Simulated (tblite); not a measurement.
**Run report: CH3FOZn, polarizability calculation**

- system: CH3FOZn
- method: GFN2-xTB, R-SCC (tblite 0.8.0)

The geometry comes from this level: GFN2-xTB.

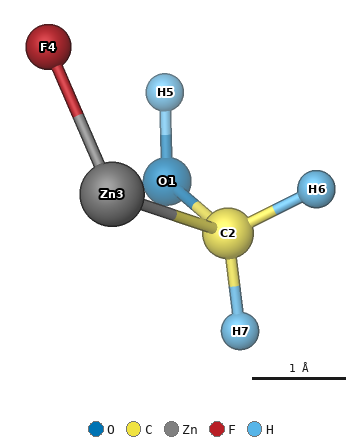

The input geometry (ball-and-stick view, seen at a tilt; atoms are numbered from 1 in the order of the input). Sticks mark near contacts. Bond lengths as drawn: C–H 1.08 to 1.09 Å, C–O 1.38 Å, C–Zn 2.05 Å, F–Zn 1.77 Å and H–O 0.97 Å.

Input file (script.py)
```python
# GFN2-xTB finite-field polarizability
import json
import numpy as np
from tblite.interface import Calculator
from tblite.library import ffi
from tblite.interface import symbols_to_numbers

symbols = list(map(str, np.loadtxt("geom.xyz", skiprows=2, usecols=0, dtype=str, ndmin=1)))
numbers = np.array(symbols_to_numbers(symbols))
positions = np.loadtxt("geom.xyz", skiprows=2, usecols=(1, 2, 3), ndmin=2) / 0.5291772

def dipole(field):
    tb = Calculator("GFN2-xTB", numbers, positions, charge=0, uhf=0)
    tb.set("verbosity", 0)
    tb.set("accuracy", 0.01)
    tb.add("electric-field", ffi.new("double[3]", list(field)))
    return tb.singlepoint()

F = 0.001  # field step, atomic units
sp = dipole([0.0, 0.0, 0.0])
alpha = np.array([(dipole(F * v).get('dipole') - dipole(-F * v).get('dipole')) / (2 * F) for v in np.eye(3)])
print(f"E = {sp.get('energy'):.8f} Eh")
print("polarizability tensor (bohr^3)")
for row in alpha:
    print("".join(f"{v:12.4f}" for v in row))
w = np.linalg.eigvalsh((alpha + alpha.T) / 2)
print("principal values", np.round(w, 3), " isotropic %.3f" % w.mean())
out = {k: np.asarray(sp.get(k)).tolist() for k in ("energy", "gradient", "charges", "dipole", "orbital-energies", "orbital-occupations")}
out.update(symbols=symbols, positions=(positions * 0.529177210903).tolist(), alpha=alpha.tolist())
json.dump(out, open("results.json", "w"))
```

File geom.xyz
```
7
start geometry
O     -0.163150     0.738120    -0.920790
C      0.625100     0.399470     0.157100
Zn     0.175480    -1.586430     0.432080
F     -1.544270    -1.757730     0.040760
H     -1.099360     0.690350    -0.681110
H      0.346610     0.920330     1.076350
H      1.659590     0.595880    -0.104390
```

Command:
```bash
python script.py
```

Output
```
E = -13.01887748 Eh
polarizability tensor (bohr^3)
     30.5600      2.6012      1.6628
      2.6001     46.6576     -7.2021
      1.6631     -7.2021     25.7095
principal values [22.746 31.071 49.111]  isotropic 34.309
```

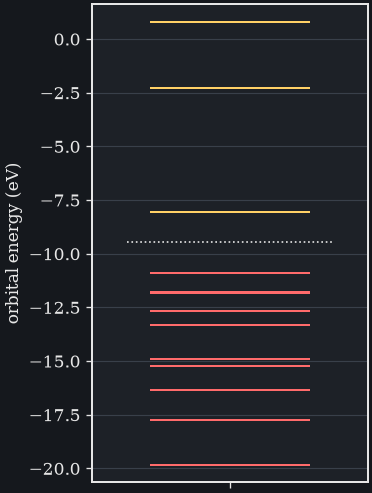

Orbital energies near the frontier; the dotted line parts filled from empty levels, and levels within 0.02 eV of each other stand side by side. Highest filled −10.89 eV, lowest empty −8.05 eV, 2.84 eV apart.

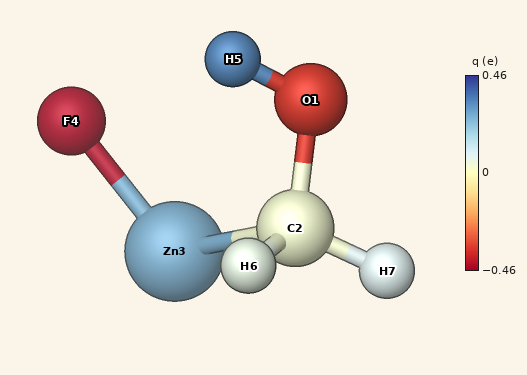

Mulliken charges, as the colour of each atom (ball-and-stick view, seen at a tilt; atoms are numbered from 1 in the order of the input). By element: O −0.36, C +0.03, Zn +0.28, F −0.44 and H +0.06 to +0.34 e.

Results in brief

- outcome: converged
- total energy: −13.018877 hartree
- basis functions: 19
- largest force: 0.018 eV/Å
- HOMO: −10.89 eV
- LUMO: −8.05 eV
- dipole moment: 3.47 D
- hardware: 1 thread of Intel Xeon @ 2.50GHz (Skylake/Cascade Lake), 189 GiB of memory available, shared host
- wall time: 0.68 s
- peak memory: 0.067 GiB
